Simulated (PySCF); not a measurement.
**C5H8O4: a tour of settings**

Which settings matter for C5H8O4 (`O=C1OCC[C@@H](CO)O1`), and how do bad ones show?

Programs: PySCF 2.14.0, with density-fitted response routines of our own. Each step states its level of theory. These are calculated values for one molecule, in the gas phase or a continuum, unless marked as measured. Atoms count from 0, in the outputs and in this text.

## (1) Starting geometry

17 atoms, charge 0, multiplicity 1; geometry from: GFN2-xTB.

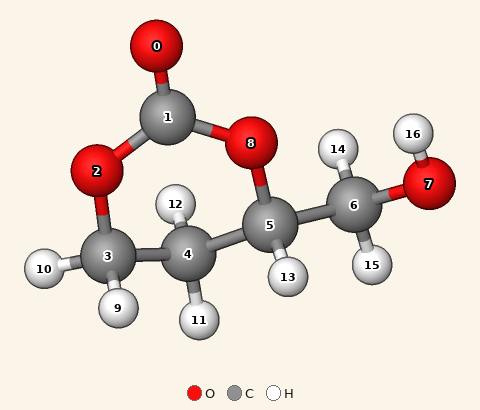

As it starts; oxygen red, carbon grey, hydrogen white, atoms numbered.

## (2) Spin-spin couplings: B97-2/pcSseg-0

Job settings and geometry (Å):

```
{"job": {"kind": "j", "xc": "B97-2", "basis": "pcSseg-0"}, "charge": 0, "multiplicity": 1}
O     -0.300858     3.013735    -0.819198
C     -0.473314     1.920351    -0.376017
O     -1.708277     1.483555    -0.115576
C     -1.944134     0.185795     0.417659
C     -0.894382    -0.800424    -0.071350
C      0.459069    -0.224435     0.316859
C      1.645643    -0.987109    -0.292268
O      2.867514    -0.477947     0.151080
O      0.579925     1.127186    -0.146462
H     -1.934761     0.246543     1.513193
H     -2.949730    -0.083532     0.086614
H     -1.040030    -1.776985     0.385245
H     -0.954564    -0.897979    -1.157742
H      0.573685    -0.209782     1.410173
H      1.570904    -0.942266    -1.388547
H      1.607354    -2.031119     0.026371
H      2.888957     0.466443    -0.050759
```

Method: B97-2/pcSseg-0 indirect spin-spin coupling, non-relativistic, gas phase.

Run with:

```sh
$ OMP_NUM_THREADS=1 python probes_run.py task.json out
```

One launch serves the whole session: the jobs run in the order shown.

Standard output:

```text
coarse grid: 14736 points
cycle   1  E = -494.6953309671  dE =  1.756e+00  |g| = 1.141e+00  |ddm| = 4.269e+00
cycle   2  E = -494.0418478753  dE =  6.535e-01  |g| = 2.163e+00  |ddm| = 3.949e+00
cycle   3  E = -494.9239118746  dE = -8.821e-01  |g| = 4.188e-01  |ddm| = 2.939e+00
cycle   4  E = -494.9559730536  dE = -3.206e-02  |g| = 8.029e-02  |ddm| = 4.508e-01
cycle   5  E = -494.9569747641  dE = -1.002e-03  |g| = 2.067e-02  |ddm| = 7.950e-02
cycle   6  E = -494.9570777822  dE = -1.030e-04  |g| = 5.294e-03  |ddm| = 2.948e-02
cycle   7  E = -494.9570836176  dE = -5.835e-06  |g| = 1.040e-03  |ddm| = 5.772e-03
final grid: 143848 points
cycle   8  E = -494.8771387926  dE = -2.012e-05  |g| = 7.582e-03  |ddm| = 2.617e-02
cycle   9  E = -494.8771286702  dE =  1.012e-05  |g| = 1.072e-02  |ddm| = 1.662e-02
cycle  10  E = -494.8771485195  dE = -1.985e-05  |g| = 9.632e-04  |ddm| = 1.036e-02
cycle  11  E = -494.8771486977  dE = -1.782e-07  |g| = 1.931e-04  |ddm| = 1.117e-03
cycle  12  E = -494.8771487032  dE = -5.532e-09  |g| = 8.134e-05  |ddm| = 2.677e-04
cycle  13  E = -494.8771487048  dE = -1.547e-09  |g| = 1.018e-05  |ddm| = 1.023e-04
cycle  14  E = -494.8771487048  dE = -1.751e-11  |g| = 5.701e-06  |ddm| = 1.534e-05
converged SCF energy = -494.8771487048

Indirect spin-spin couplings (Hz)
  i      j    bonds     total        FC       PSO       DSO        SD
  0 O    9 H    4     -0.560    -0.807     0.041     0.206         -
  0 O   13 H    4     -0.452    -0.680     0.030     0.199         -
  1 C    9 H    3     -0.160    -0.040    -0.052    -0.069         -
  1 C   10 H    3      6.599     6.896     0.116    -0.413         -
  1 C   11 H    4     -1.134    -0.868     0.058    -0.324         -
  1 C   12 H    4     -0.246    -0.330    -0.129     0.214         -
  1 C   13 H    3      0.250     0.364    -0.042    -0.072         -
  1 C   14 H    4     -0.304    -0.285     0.000    -0.019         -
  1 C   15 H    4      1.168     1.350     0.115    -0.296         -
  2 O    9 H    2     -3.885    -3.326    -0.549    -0.009         -
  2 O   10 H    2    -10.699    -9.977    -0.684    -0.039         -
  2 O   11 H    3     -3.211    -3.426    -0.001     0.216         -
  2 O   12 H    3     -0.921    -0.764    -0.095    -0.062         -
  3 C    9 H    1    148.050   146.493     0.401     1.156         -
  3 C   10 H    1    162.806   161.352     0.353     1.102         -
  3 C   11 H    2     -3.417    -3.531     0.102     0.013         -
  3 C   12 H    2     -6.659    -6.674    -0.036     0.051         -
  3 C   13 H    3      2.699     2.635    -0.111     0.175         -
  3 C   15 H    4     -0.273    -0.195     0.090    -0.168         -
  3 C   16 H    5     -0.206    -0.091     0.081    -0.196         -
  4 C    9 H    2     -3.069    -3.115     0.038     0.008         -
  4 C   10 H    2     -4.501    -4.499     0.041    -0.044         -
  4 C   11 H    1    135.023   132.585     1.346     1.092         -
  4 C   12 H    1    129.738   127.236     1.333     1.169         -
  4 C   13 H    2     -3.051    -3.134     0.016     0.067         -
  4 C   14 H    3      1.376     1.259    -0.040     0.157         -
  4 C   15 H    3      0.948     0.808    -0.020     0.159         -
  4 C   16 H    4     -0.529    -0.349     0.071    -0.251         -
  5 C    9 H    3      2.812     2.713    -0.122     0.220         -
  5 C   10 H    3      6.924     7.129     0.137    -0.342         -
  5 C   11 H    2     -3.227    -3.369     0.025     0.118         -
  5 C   12 H    2     -6.554    -6.633    -0.078     0.157         -
  5 C   13 H    1    153.258   151.513     0.291     1.455         -
  5 C   14 H    2     -5.625    -5.707    -0.073     0.155         -
  5 C   15 H    2      0.197     0.072    -0.019     0.144         -
  5 C   16 H    3      1.531     1.475    -0.145     0.200         -
  6 C    9 H    4     -0.381    -0.309     0.109    -0.180         -
  6 C   10 H    4      1.366     1.474     0.145    -0.253         -
  6 C   11 H    3      0.876     0.781    -0.012     0.108         -
  6 C   12 H    3      3.355     3.173    -0.048     0.230         -
  6 C   13 H    2     -5.685    -5.761    -0.029     0.105         -
  6 C   14 H    1    143.402   141.635     0.576     1.190         -
  6 C   15 H    1    150.625   148.925     0.552     1.148         -
  6 C   16 H    2     -3.183    -2.997     0.174    -0.360         -
  7 O   12 H    4      0.171     0.074    -0.028     0.125         -
  7 O   13 H    3     -0.858    -0.786    -0.019    -0.054         -
  7 O   14 H    2     -3.438    -3.052    -0.505     0.119         -
  7 O   15 H    2    -12.265   -11.582    -0.754     0.071         -
  7 O   16 H    1    -62.770   -52.256    -9.866    -0.648         -
  8 O   10 H    4      0.295     0.075     0.007     0.213         -
  8 O   11 H    3     -2.795    -3.022     0.020     0.207         -
  8 O   12 H    3     -0.889    -0.767    -0.056    -0.066         -
  8 O   13 H    2     -5.553    -5.022    -0.444    -0.088         -
  8 O   14 H    3     -2.786    -2.577    -0.070    -0.138         -
  8 O   15 H    3     -8.628    -8.729    -0.089     0.190         -
  8 O   16 H    4      0.425     0.773     0.049    -0.397         -
  9 H   10 H    2    -10.451    -9.571     0.861    -1.742         -
  9 H   11 H    3      1.579     1.549    -0.018     0.047         -
  9 H   12 H    3      6.139     7.606     1.020    -2.487         -
  9 H   13 H    4      0.859    -0.138    -0.832     1.830         -
  9 H   14 H    5     -0.437     0.163     0.556    -1.157         -
  9 H   15 H    5     -0.251    -0.003     0.291    -0.539         -
  9 H   16 H    6     -0.354    -0.002     0.280    -0.632         -
 10 H   11 H    3      0.989     1.218     0.141    -0.370         -
 10 H   12 H    3      2.890     2.885    -0.066     0.071         -
 10 H   13 H    4     -0.979    -0.182     0.610    -1.406         -
 10 H   14 H    5     -0.432    -0.021     0.399    -0.809         -
 10 H   15 H    5     -0.494    -0.082     0.432    -0.845         -
 10 H   16 H    6     -0.629    -0.020     0.461    -1.071         -
 11 H   12 H    2    -11.427   -10.596     0.850    -1.681         -
 11 H   13 H    3      1.942     1.745    -0.094     0.291         -
 11 H   14 H    4     -0.265    -0.027     0.207    -0.445         -
 11 H   15 H    4      0.933     0.170    -0.606     1.369         -
 11 H   16 H    5     -0.738     0.046     0.548    -1.331         -
 12 H   13 H    3      5.846     7.211     1.019    -2.383         -
 12 H   14 H    4      1.017    -0.072    -0.834     1.923         -
 12 H   16 H    5     -0.434     0.022     0.329    -0.785         -
 13 H   14 H    3      4.145     5.532     1.040    -2.427         -
 13 H   15 H    3      1.406     1.282     0.039     0.086         -
 13 H   16 H    4     -0.241    -0.152    -0.087    -0.003         -
 14 H   15 H    2    -10.214    -9.417     0.830    -1.627         -
 14 H   16 H    3      0.037     0.509     0.137    -0.609         -
 15 H   16 H    3      6.963     9.704     1.459    -4.200         -
```

Wall time 11 s (1 thread of Arm Neoverse V2, shared host); peak memory 0.68 GiB.

This basis has no tight s functions, so the Fermi-contact terms are rough.

A choice of the couplings up to four bonds, sorted by the number of bonds; isotopes 13C, 1H, 17O:

```csv
pair,bonds,J (Hz),Fermi contact (Hz),dihedral (°)
C3–H10,1,162.8,161.4,–
C5–H13,1,153.3,151.5,–
C6–H15,1,150.6,148.9,–
C3–H9,1,148.1,146.5,–
C6–H14,1,143.4,141.6,–
C4–H11,1,135.0,132.6,–
C4–H12,1,129.7,127.2,–
O7–H16,1,-62.8,-52.3,–
O7–H15,2,-12.3,-11.6,–
H11–H12,2,-11.4,-10.6,–
O2–H10,2,-10.7,-10.0,–
H9–H10,2,-10.5,-9.6,–
H14–H15,2,-10.2,-9.4,–
C3–H12,2,-6.7,-6.7,–
C5–H12,2,-6.6,-6.6,–
C6–H13,2,-5.7,-5.8,–
C5–H14,2,-5.6,-5.7,–
O8–H15,3,-8.6,-8.7,-180
H15–H16,3,7.0,9.7,-175
C5–H10,3,6.9,7.1,174
C1–H10,3,6.6,6.9,-153
H9–H12,3,6.1,7.6,177
H12–H13,3,5.8,7.2,-175
H13–H14,3,4.1,5.5,-176
C6–H12,3,3.4,3.2,-52
O2–H11,3,-3.2,-3.4,177
C6–H10,4,1.4,1.5,–
C1–H15,4,1.2,1.4,–
C1–H11,4,-1.1,-0.9,–
H12–H14,4,1.0,-0.1,–
```

The spin-dipole term was not solved, so all couplings lack that part.

The response was solved for the nuclei of H alone, so couplings that need other nuclei can be missing.

Quadrupole couplings from the field gradients of the same density:

```csv
atom,isotope,eQq/h (MHz),η
O7,17O,13.3,0.91
O2,17O,-12.3,0.53
O8,17O,-12.1,0.55
O0,17O,9.896,0.11
```

## (3) TDDFT and polarisability: B97-D/3-21G in chloroform

Same as in step 2 but for these lines:

```diff
@@ -1,2 +1,2 @@
-{"job": {"kind": "j", "xc": "B97-2", "basis": "pcSseg-0"}, "charge": 0, "multiplicity": 1}
+{"job": {"kind": "uv", "xc": "B97-D", "basis": "3-21G", "solvent": "chloroform", "nstates": 12, "ntriplets": 0, "tda": false, "scf": {"level_shift": 0.2}}, "charge": 0, "multiplicity": 1}
 O     -0.300858     3.013735    -0.819198
```

Level: TDDFT B97-D/3-21G, vertical, IEF-PCM chloroform (non-equilibrium linear response), core orbitals frozen in the response.

Standard output:

```text
final grid: 143848 points
cycle   1  E = -492.8455132581  dE =  1.458e+00  |g| = 1.280e+00  |ddm| = 4.120e+00
cycle   2  E = -492.6110501636  dE =  2.345e-01  |g| = 1.788e+00  |ddm| = 2.480e+00
cycle   3  E = -493.1416316666  dE = -5.306e-01  |g| = 3.870e-01  |ddm| = 1.056e+00
cycle   4  E = -493.1694705252  dE = -2.784e-02  |g| = 8.784e-02  |ddm| = 3.098e-01
cycle   5  E = -493.1712358667  dE = -1.765e-03  |g| = 9.811e-03  |ddm| = 9.291e-02
cycle   6  E = -493.1712636572  dE = -2.779e-05  |g| = 8.173e-03  |ddm| = 2.329e-02
cycle   7  E = -493.1712763340  dE = -1.268e-05  |g| = 2.506e-03  |ddm| = 7.604e-03
cycle   8  E = -493.1712776219  dE = -1.288e-06  |g| = 7.222e-04  |ddm| = 2.604e-03
cycle   9  E = -493.1712777190  dE = -9.705e-08  |g| = 2.097e-04  |ddm| = 7.648e-04
cycle  10  E = -493.1712777254  dE = -6.434e-09  |g| = 1.124e-04  |ddm| = 2.228e-04
cycle  11  E = -493.1712777276  dE = -2.185e-09  |g| = 3.405e-05  |ddm| = 9.212e-05
cycle  12  E = -493.1712777277  dE = -1.279e-10  |g| = 2.678e-05  |ddm| = 4.860e-05
level shift removed, Fock matrix diagonalised once more
converged SCF energy = -493.1712777277

Static polarisability (au): isotropic 67.386, principal 52.198 70.117 79.841

Singlet excitations
state   eV       nm        f      main configurations
  1   6.0208    205.9   0.00465   H->L 0.99
  2   6.9197    179.2   0.00006   H-1->L 0.99
  3   7.4871    165.6   0.01412   H->L+1 0.98
  4   7.5954    163.2   0.01928   H-3->L 0.65, H-4->L 0.29
  5   8.0907    153.2   0.03579   H-1->L+1 0.42, H-2->L 0.24, H-5->L 0.14
  6   8.1397    152.3   0.03468   H-5->L 0.33, H-1->L+1 0.18, H-4->L 0.17
  7   8.2472    150.3   0.00751   H->L+2 0.45, H-4->L 0.15, H-1->L+1 0.14
  8   8.2491    150.3   0.05426   H->L+2 0.49, H-5->L 0.21, H-4->L 0.13
  9   8.3569    148.4   0.11013   H-2->L 0.27, H-5->L 0.19, H-1->L+1 0.18
 10   8.4496    146.7   0.00356   H-2->L+1 0.91
 11   8.5321    145.3   0.00689   H->L+4 0.63, H->L+3 0.35
 12   8.6007    144.2   0.03337   H->L+3 0.61, H->L+4 0.35
```

It took 16 s on 1 thread of Arm Neoverse V2, shared host; peak memory 0.68 GiB.

Frontier orbitals and where they lie:

```csv
orbital,eV,atoms
HOMO−3,-7.04,"O7 27 %, O2 24 %, O8 20 %"
HOMO−2,-6.54,"O0 45 %, O2 21 %, O8 16 %"
HOMO−1,-6.30,"O0 80 %, O8 5 %, O2 4 %"
HOMO,-5.56,"O7 76 %, H14 7 %, C5 7 %"
LUMO,0.44,"C1 48 %, O0 27 %, O2 9 %"
LUMO+1,1.82,"C5 17 %, O8 13 %, C3 10 %"
LUMO+2,2.56,"H16 14 %, C3 12 %, C4 11 %"
```

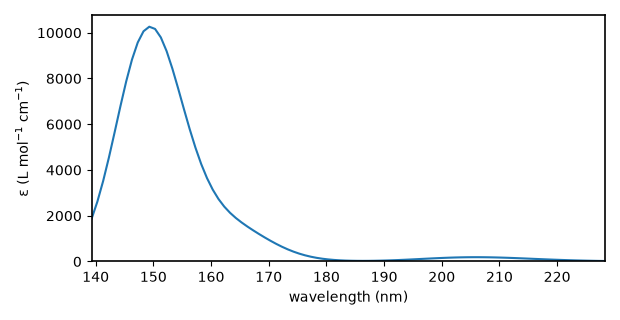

Absorption spectrum: each of the 12 states is a Gaussian band of 0.4 eV half-width at 1/e. Beyond the last state computed it falls off for lack of states.

Further results of this job:

```csv
property,computed
dipole moment (D),5.86
polarisability (Å³),9.99
HOMO–LUMO gap (eV),6.00
−ε(HOMO) (eV),5.56
```

## (4) Nuclear shieldings: PBE0/ANO-RCC-VDZP

Same as in step 3 but for these lines:

```diff
@@ -1,2 +1,2 @@
-{"job": {"kind": "uv", "xc": "B97-D", "basis": "3-21G", "solvent": "chloroform", "nstates": 12, "ntriplets": 0, "tda": false, "scf": {"level_shift": 0.2}}, "charge": 0, "multiplicity": 1}
+{"job": {"kind": "nmr", "xc": "PBE0", "basis": "ANO-RCC-VDZP", "pop": false}, "charge": 0, "multiplicity": 1}
 O     -0.300858     3.013735    -0.819198
```

Level: GIAO PBE0/ANO-RCC-VDZP NMR shielding, non-relativistic, gas phase.

Standard output:

```text
coarse grid: 14736 points
cycle   1  E = -495.6200929931  dE =  1.773e+00  |g| = 1.125e+00  |ddm| = 5.828e+00
cycle   2  E = -495.1080410598  dE =  5.121e-01  |g| = 1.996e+00  |ddm| = 2.525e+00
cycle   3  E = -495.8468090884  dE = -7.388e-01  |g| = 3.201e-01  |ddm| = 1.828e+00
cycle   4  E = -495.8657526691  dE = -1.894e-02  |g| = 9.783e-02  |ddm| = 3.494e-01
cycle   5  E = -495.8674256331  dE = -1.673e-03  |g| = 2.148e-02  |ddm| = 7.956e-02
cycle   6  E = -495.8675286158  dE = -1.030e-04  |g| = 6.474e-03  |ddm| = 2.515e-02
cycle   7  E = -495.8675371578  dE = -8.542e-06  |g| = 1.443e-03  |ddm| = 5.809e-03
final grid: 143848 points
cycle   8  E = -495.8594881798  dE = -3.170e-05  |g| = 1.440e-02  |ddm| = 4.806e-02
cycle   9  E = -495.8594345560  dE =  5.362e-05  |g| = 2.199e-02  |ddm| = 2.836e-02
cycle  10  E = -495.8595282519  dE = -9.370e-05  |g| = 2.254e-03  |ddm| = 1.799e-02
cycle  11  E = -495.8595292096  dE = -9.577e-07  |g| = 4.407e-04  |ddm| = 2.049e-03
cycle  12  E = -495.8595292439  dE = -3.429e-08  |g| = 1.458e-04  |ddm| = 4.981e-04
cycle  13  E = -495.8595292485  dE = -4.580e-09  |g| = 3.149e-05  |ddm| = 1.566e-04
cycle  14  E = -495.8595292487  dE = -1.860e-10  |g| = 1.123e-05  |ddm| = 3.622e-05
converged SCF energy = -495.8595292487

GIAO shielding tensors (ppm)
atom      isotropic    diamagn.    paramagn.     s11        s22        s33       span
  0 O       27.100     395.538    -368.438   -109.079    -80.415    270.793    379.872
  1 C       46.362     251.423    -205.061    -43.921     72.813    110.194    154.114
  2 O      198.731     387.926    -189.195     79.584    253.543    263.067    183.483
  3 C      123.486     241.134    -117.647     98.138    111.706    160.615     62.477
  4 C      164.210     246.040     -81.831    155.321    165.445    171.864     16.543
  5 C      107.156     244.501    -137.345     89.669    107.496    124.303     34.635
  6 C      119.349     240.678    -121.329     95.475    112.018    150.555     55.081
  7 O      314.928     382.135     -67.207    290.705    315.699    338.381     47.676
  8 O      181.820     395.141    -213.321     73.378    224.983    247.099    173.721
  9 H       27.407      30.644      -3.237     23.242     26.508     32.470      9.229
 10 H       27.331      29.088      -1.757     22.547     26.798     32.648     10.101
 11 H       30.280      31.844      -1.564     26.218     28.470     36.152      9.933
 12 H       30.171      32.992      -2.821     26.052     29.312     35.149      9.097
 13 H       27.295      33.062      -5.767     25.056     25.488     31.342      6.286
 14 H       27.999      31.067      -3.068     23.274     29.050     31.672      8.397
 15 H       28.150      29.997      -1.847     23.478     29.526     31.447      7.969
 16 H       29.348      32.077      -2.730     18.893     28.644     40.507     21.614
```

Wall time 43 s (1 thread of Arm Neoverse V2, shared host); peak memory 0.82 GiB.

Shifts follow as δ = σ(reference) − σ, with reference shieldings (ppm) from runs at the same level and on the same kind of geometry: ¹H TMS 31.76, ¹³C TMS 190.4, ¹⁷O H2O 334.4. The references are single molecules in the gas phase, so shifts against H2O, NH3, PH3, H3PO4 or CFCl3 are not on the usual liquid scales and can be off by tens of ppm.

```csv
atoms,environment,σ (ppm),δ (ppm)
C1,carbonate carbon,46.4,144.0
C5,sp3 CH bonded to O,107.2,83.2
C6,sp3 CH2 bonded to O,119.3,71.0
C3,sp3 CH2 bonded to O,123.5,66.9
C4,sp3 CH2 in a ring,164.2,26.2
H13,hydrogen on an sp3 CH bonded to O,27.30,4.47
H10,hydrogen on an sp3 CH2 bonded to O,27.33,4.43
H9,hydrogen on an sp3 CH2 bonded to O,27.41,4.36
H14,hydrogen on an sp3 CH2 bonded to O,28.00,3.77
H15,hydrogen on an sp3 CH2 bonded to O,28.15,3.61
H16,hydrogen on an alcohol oxygen,29.35,2.42
H12,hydrogen on an sp3 CH2 in a ring,30.17,1.59
H11,hydrogen on an sp3 CH2 in a ring,30.28,1.48
O0,carbonate carbonyl oxygen,27.1,307.3
O8,carbonate alkoxy oxygen,181.8,152.6
O2,carbonate alkoxy oxygen,198.7,135.7
O7,alcohol oxygen,314.9,19.5
```

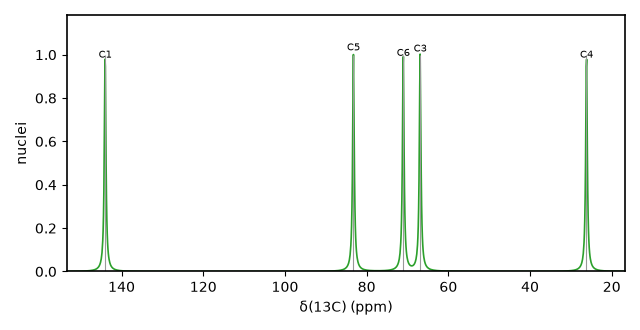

¹³C lines at the computed shifts, without couplings. Lines are broadened to a width of 0.47 ppm (Lorentzian).

Ring of atoms C1, O2, C3, C4, C5, O8: NICS(0) -2.9, NICS(1) -1.6, NICS(1)zz 1.3 ppm (means of both faces).

[end of part 1 of 2]
